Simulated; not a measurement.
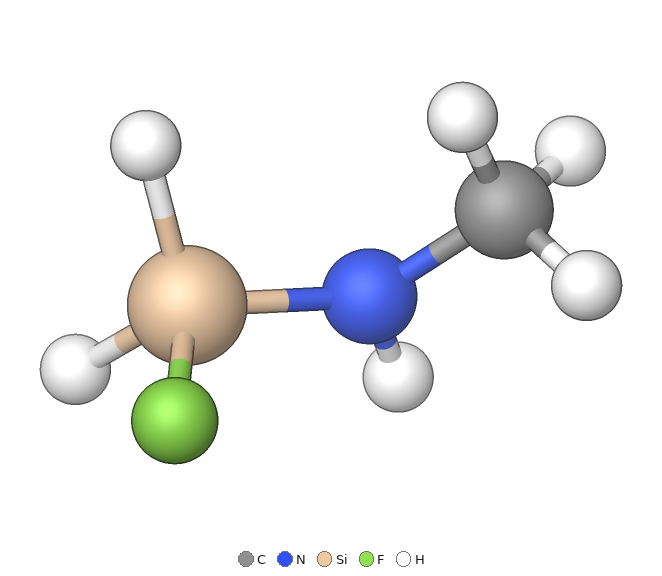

The computed structure is the end point of a PBE0-D4/def2-TZVP optimisation.

**Count the atoms of each element.**

CH₆FNSi, 10 atoms: 1 carbon, 6 hydrogen, 1 fluorine, 1 nitrogen and 1 silicon.

**Describe its rings.**

It has no ring.

**Give the symmetry (Schoenflies symbol).**

C1.

**Write the SMILES.**

CN[SiH2]F

More results for the same structure follow; atom numbers are the same in all pictures, views and colours differ.

**Dipole moment**

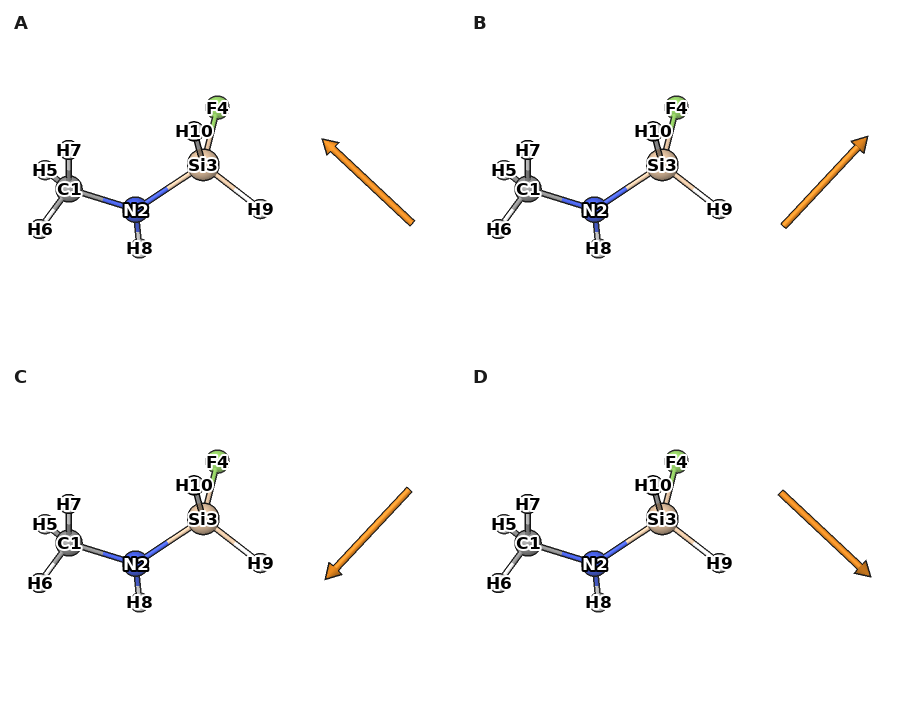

The same molecule four times, each with an arrow. Level of theory: RKS ωB97M-V/def2-TZVPP.

**Which arrow points along the dipole moment, from the negative to the positive end?**

C. The dipole moment is 2.11 D; it points from the side of F4 to the side of H6 (the outermost atoms at the two ends).

**Levels of theory compared**

Program: an electronic-structure code.

At this fixed geometry, give HOMO energy (eV), HOMO–LUMO gap (eV) at these levels: B3LYP-D4/def2-TZVPP; B97M-V/def2-TZVPP; BLYP-D4/def2-TZVPP; HSE06 (plane-wave form)-D4/def2-TZVPP; PBE0-D4/def2-QZVPP; PBE0-D4/def2-TZVPP; SPW92 (LDA)/def2-TZVPP; r2SCAN-D4/def2-TZVPP; r2SCANh-D4/def2-TZVPP; revPBE-D4/def2-TZVPP; ωB97M-V/def2-QZVPP.

```
                                level  HOMO energy (eV)  HOMO–LUMO gap (eV)
                  B3LYP-D4/def2-TZVPP             −7.13                7.54
                    B97M-V/def2-TZVPP             −6.38                6.41
                   BLYP-D4/def2-TZVPP             −5.85                5.76
HSE06 (plane-wave form)-D4/def2-TZVPP             −6.95                7.29
                   PBE0-D4/def2-QZVPP             −7.39                7.77
                   PBE0-D4/def2-TZVPP             −7.36                8.07
               SPW92 (LDA)/def2-TZVPP             −6.11                5.78
                 r2SCAN-D4/def2-TZVPP             −6.23                6.66
                r2SCANh-D4/def2-TZVPP             −6.76                7.45
                 revPBE-D4/def2-TZVPP             −5.91                5.87
                   ωB97M-V/def2-QZVPP             −9.76               11.31
```

**Charges**

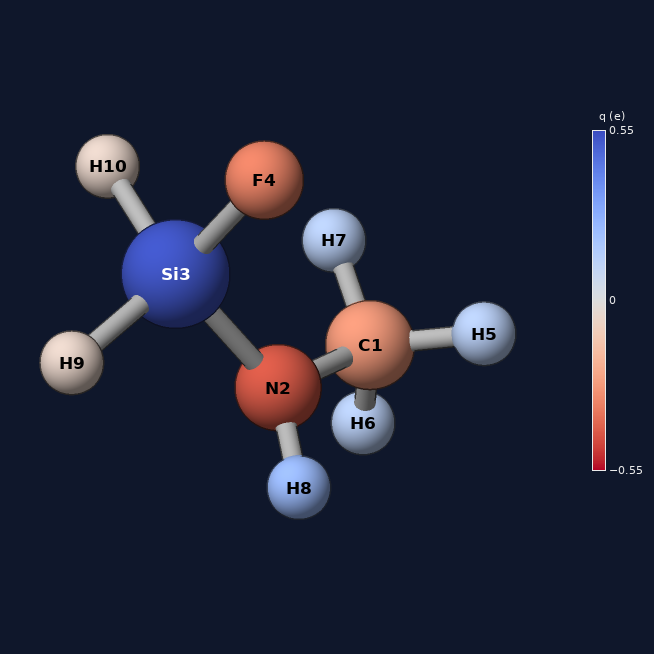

Atoms are coloured by their Mulliken charges. Method: RKS PBE0-D4/def2-TZVP.

List the Mulliken charges.

| atom | value (e) |
| --- | --- |
| C1 | −0.27 |
| N2 | −0.42 |
| Si3 | 0.52 |
| F4 | −0.32 |
| H5 | 0.13 |
| H6 | 0.13 |
| H7 | 0.13 |
| H8 | 0.22 |
| H9 | −0.05 |
| H10 | −0.05 |

Mulliken values depend strongly on the basis set and can even reverse the polarity of a bond.

Time and hardware: 12 of the runs behind this (inputs of 10 atoms) took 1.8 to 42 s of wall time each (median 6.3 s), on 2 threads of AMD EPYC 7R13, plus one NVIDIA H100 GPU for 2 of the runs. Of these: BLYP-D4/def2-TZVPP single point, 2.3 s on 2 threads; PBE0-D4/def2-TZVPP single point, 3.2 s on 2 threads; r2SCAN-D4/def2-TZVPP single point, 5.5 s on 2 threads; B97M-V/def2-TZVPP single point, 9 s on 2 threads; wB97M-V/def2-QZVPP single point, 9.5 s on one NVIDIA H100 GPU, with 2 threads; PBE0-D4/def2-TZVP relaxation, 42 s on 2 threads. Launch command of the longest: `dft run in.yaml --threads 2 --pin off --events-out ev --progress --plain --max-ram 32768MiB --backend cpu`. The times give a sense of scale, and aren't a controlled comparison. The hosts and some GPUs were shared, and the program was a development build.
